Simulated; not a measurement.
# Capture of a hole: V_Al in Al₂O₃

An Al vacancy (V_Al) in Al₂O₃ (R3̄c), in a supercell of 80 atoms. It takes up a hole and goes from charge −1 to 0, without light: the energy goes into the lattice (PBE curves).

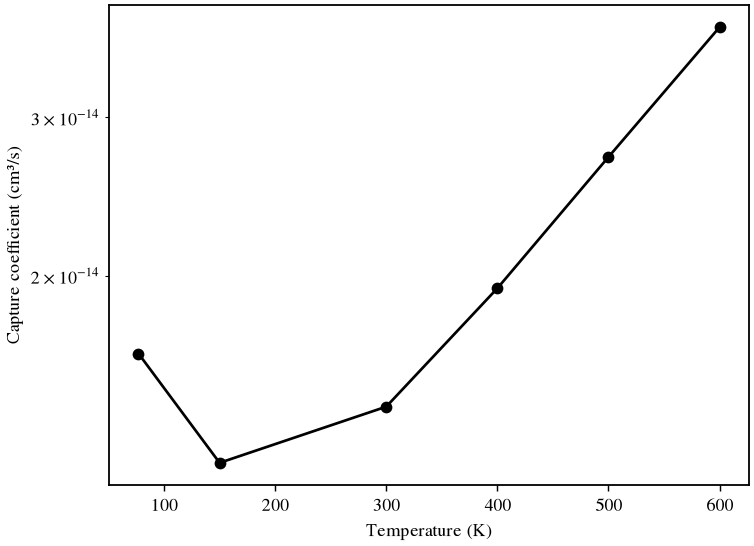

At 300 K the coefficient is 1.4 × 10⁻¹⁴ cm³/s. With 1 × 10¹⁷ such defects per cm³ a free hole would last about 0.00070 s if nothing else caught it; capture with light isn't counted. From 77 to 600 K it changes by a factor of 2.3, upwards, as is usual for capture by vibrations. Only one effective coordinate of the defect is counted, no long-range polar vibration of the host. In PBE each capture sets 0.61 eV free, which goes into vibrations; as the gap is too small there, the true figure may well be larger. Such rates depend exponentially on the curves, so errors of a power of ten or more are common, and a semilocal functional misplaces the level.

Values given without a source come from calculations.

Wall times in the study that this comes from, which may hold more runs than are used here, all on 4 threads of Arm Neoverse V1, shared host:

| run | level | formula | atoms | charge | k-mesh | cutoff | runs | wall time |
| --- | --- | --- | --- | --- | --- | --- | --- | --- |
| relaxation of atoms | PBE, spin-polarised | Al31O48 | 79 | 0 | 1×1×1 | 420 eV | 1 | 1.9 min |
| relaxation of atoms | PBE, spin-polarised | Al31O48 | 79 | -1 | 1×1×1 | 420 eV | 1 | 1.8 min |
| relaxation of atoms | PBE | Al2O3 | 10 | 0 | 2×2×2 | 420 eV | 1 | 1.3 s |
| SCF and fields at the nuclei, from a saved state | PBE, spin-polarised | Al31O48 | 79 | 0 | 1×1×1 | 420 eV | 1 | 18 s |
| SCF and fields at the nuclei, from a saved state | PBE, spin-polarised | Al31O48 | 79 | -1 | 1×1×1 | 420 eV | 1 | 18 s |
| SCF, from a saved state | PBE, spin-polarised | Al31O48 | 79 | 0 | 1×1×1 | 420 eV | 10 | 8.1 to 28 s each |
| SCF and bands | PBE | Al2O3 | 10 | 0 | 2×2×2 | 420 eV | 1 | 2.9 s |
| SCF | PBE, spin-polarised | Al31O48 | 79 | 0 | 1×1×1 | 420 eV | 6 | 21 to 42 s each |
| SCF, from a saved state | PBE, spin-polarised | Al31O48 | 79 | -1 | 1×1×1 | 420 eV | 9 | 7.9 to 24 s each |
| SCF | PBE, spin-polarised | Al31O48 | 79 | 0 | 1×1×1 | 820 eV | 1 | 85 s |
| SCF, from a saved state | PBE, spin-polarised | Al31O48 | 79 | 0 | 1×1×1 | 820 eV | 4 | 71 to 77 s each |
| SCF and bands | PBE | Al2O3 | 10 | 0 | 7×7×7 | 420 eV | 1 | 4.5 s |
| SCF and states at listed k-points, from a saved state | PBE | Al2O3 | 10 | 0 | 7×7×7 | 420 eV | 1 | 1.6 s |
| capture-carriers (post-processing) | PBE | Al31O48 | 79 | 0 | – | – | 1 | 0.45 s |

Each time is that of one step. Some steps read the files of earlier runs, which need not all be listed here.
